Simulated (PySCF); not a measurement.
NMR shielding calculation, with input and output: C₆H₄F₃N

C₆H₄F₃N (4-(trifluoromethyl)pyridine), SMILES FC(F)(F)c1ccncc1, computed with GIAO PBE0/pcSseg-1 NMR shielding, non-relativistic, IEF-PCM acetone (PySCF 2.14.0).

The geometry comes from this level: PBE0-D3(BJ)/def2-SVP. It belongs to a series of runs on one base structure; here: solvent acetone. Figures and captions count atoms from 1; the log counts them from 0 in places.

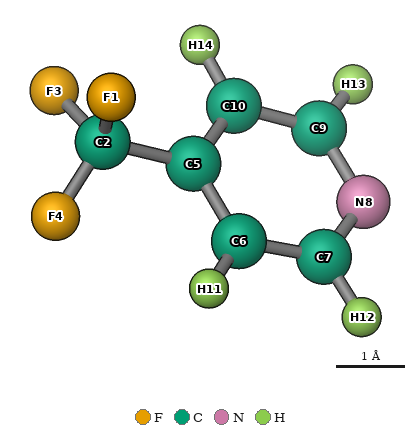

The input geometry (ball-and-stick view, seen at a tilt; atoms are numbered from 1 in the order of the input). Bond lengths as drawn: C–C 1.39 to 1.51 Å, C–F 1.33 to 1.34 Å, C–H 1.09 to 1.10 Å and C–N 1.33 Å.

### Input file
```
{"job": {"kind": "nmr", "xc": "PBE0", "basis": "pcSseg-1", "solvent": "acetone", "pop": true}, "charge": 0, "multiplicity": 1}
F      2.480656     0.202808     1.162271
C      1.980123    -0.059204    -0.048590
F      2.436276    -1.256954    -0.417482
F      2.482006     0.846825    -0.890151
C      0.474492    -0.021109    -0.032070
C     -0.200155     1.185339    -0.202274
C     -1.592618     1.172105    -0.136137
N     -2.307013     0.071053     0.076844
C     -1.652367    -1.075476     0.232918
C     -0.262608    -1.181398     0.188271
H      0.343645     2.112944    -0.388835
H     -2.154789     2.103695    -0.266004
H     -2.263309    -1.969380     0.401733
H      0.231031    -2.146375     0.313839
```

The first line tells a small driver script what to run in PySCF; the rest is the geometry in Å.

Hardware: 1 CPU thread, shared host.

Run as:
```bash
OMP_NUM_THREADS=1 python <driver script> task.json out
```

### Log
```
coarse grid: 13320 points
cycle   1  E = -584.4596143657  dE =  1.882e+00  |g| = 8.787e-01  |ddm| = 3.715e+00
cycle   2  E = -584.3333290428  dE =  1.263e-01  |g| = 1.288e+00  |ddm| = 1.247e+00
cycle   3  E = -584.5927924049  dE = -2.595e-01  |g| = 7.636e-02  |ddm| = 7.505e-01
cycle   4  E = -584.5933374605  dE = -5.451e-04  |g| = 5.874e-02  |ddm| = 1.055e-01
cycle   5  E = -584.5941866628  dE = -8.492e-04  |g| = 1.131e-02  |ddm| = 5.905e-02
cycle   6  E = -584.5942121165  dE = -2.545e-05  |g| = 3.644e-03  |ddm| = 1.303e-02
cycle   7  E = -584.5942146862  dE = -2.570e-06  |g| = 8.016e-04  |ddm| = 3.173e-03
final grid: 134544 points
cycle   8  E = -584.6703218220  dE = -5.259e-05  |g| = 6.764e-03  |ddm| = 4.290e-02
cycle   9  E = -584.6703190019  dE =  2.820e-06  |g| = 8.318e-03  |ddm| = 1.331e-02
cycle  10  E = -584.6703320626  dE = -1.306e-05  |g| = 1.023e-03  |ddm| = 6.473e-03
cycle  11  E = -584.6703322615  dE = -1.989e-07  |g| = 2.839e-04  |ddm| = 9.516e-04
cycle  12  E = -584.6703322759  dE = -1.440e-08  |g| = 1.190e-04  |ddm| = 3.121e-04
cycle  13  E = -584.6703322783  dE = -2.419e-09  |g| = 3.420e-05  |ddm| = 1.196e-04
cycle  14  E = -584.6703322786  dE = -2.594e-10  |g| = 7.813e-06  |ddm| = 3.423e-05
```

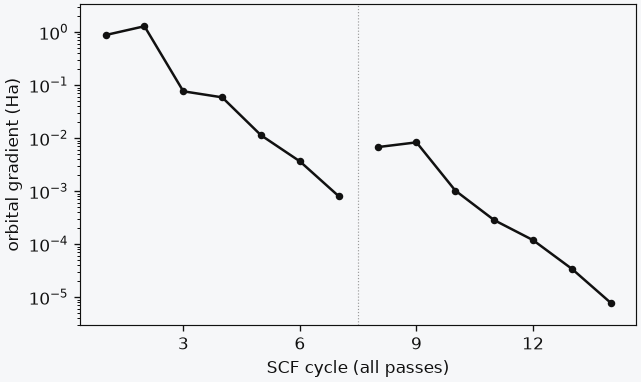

Convergence of the self-consistent field: orbital gradient against the SCF cycle. The dotted line marks the change from a coarse to the final integration grid. The first 7 cycles use a coarse grid, the final grid takes over at cycle 8, and the field converges after 14 cycles in all.

```
converged SCF energy = -584.6703322786

GIAO shielding tensors (ppm)
atom      isotropic    diamagn.    paramagn.     s11        s22        s33       span
  0 F      241.822     473.252    -231.430    163.028    240.999    321.439    158.411
  1 C       55.811     240.761    -184.949     49.584     53.396     64.453     14.869
  2 F      266.868     473.370    -206.503    192.677    261.048    346.878    154.201
  3 F      263.112     473.459    -210.347    190.170    253.857    345.308    155.138
  4 C       39.762     266.330    -226.568    -61.840     20.551    160.575    222.415
  5 C       58.255     252.532    -194.277    -49.447     43.910    180.301    229.748
  6 C       27.196     250.832    -223.636    -82.747     17.004    147.330    230.078
  7 N      -93.588     332.829    -426.417   -408.826   -178.837    306.898    715.723
  8 C       27.214     250.785    -223.572    -82.398     16.788    147.250    229.648
  9 C       58.564     252.520    -193.956    -48.962     44.206    180.448    229.410
 10 H       23.397      31.207      -7.810     19.541     21.670     28.981      9.439
 11 H       22.140      28.275      -6.136     18.030     21.920     26.468      8.438
 12 H       22.143      28.271      -6.128     18.015     21.953     26.461      8.446
 13 H       23.394      31.321      -7.927     19.471     21.724     28.987      9.516
```

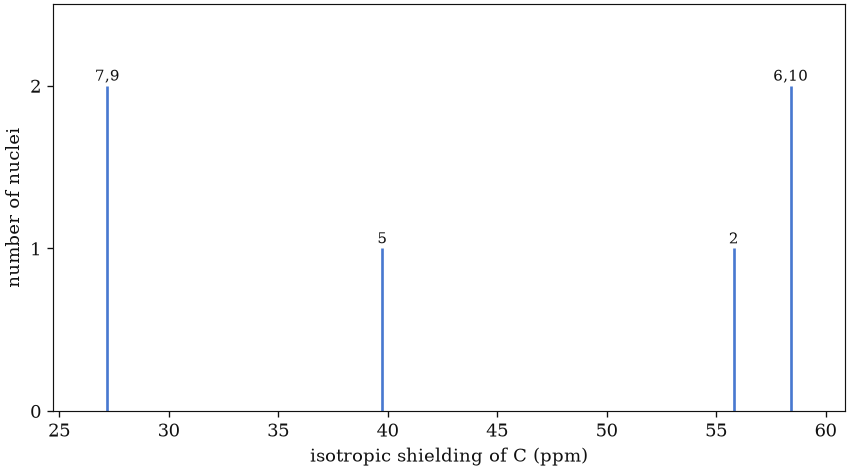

Isotropic shieldings of the carbon nuclei in this fixed geometry, labelled by atom number; shielding grows to the right, so chemical shift grows to the left. The least shielded is C7 (27.2 ppm), the most shielded C10 (58.6 ppm).

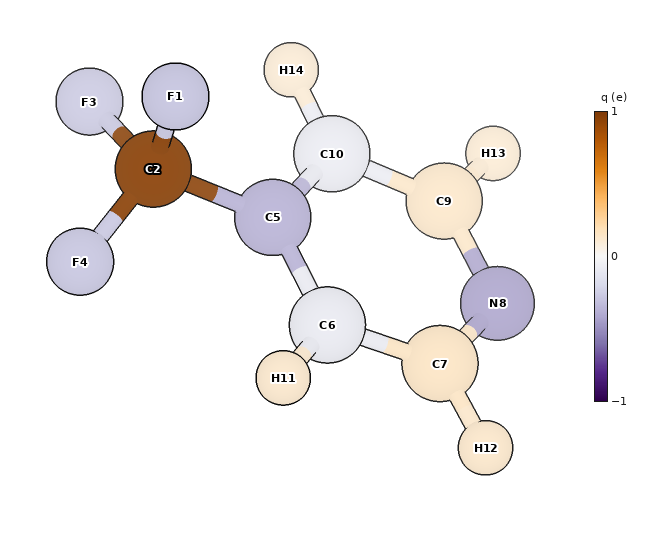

Mulliken charges, as the colour of each atom (ball-and-stick view, seen at a tilt; atoms are numbered from 1 in the order of the input; Mulliken charges depend strongly on the basis). By element: F −0.27, C −0.37 to +0.95, N −0.45 and H +0.12 to +0.14 e.

### Summary

- outcome: converged
- total energy: −584.670332 hartree
- HOMO: −7.94 eV
- LUMO: −1.46 eV
- dipole moment: 0.10 D
- isotropic shielding, F: 241.8 to 266.9 ppm
- isotropic shielding, C: 27.2 to 58.6 ppm
- isotropic shielding, N: −93.6 ppm
- isotropic shielding, H: 22.1 to 23.4 ppm
- wall time: 78 s
- peak memory: 0.95 GiB

Hardware: one thread of Intel Xeon at 2.5 GHz. The machine was shared with other jobs.
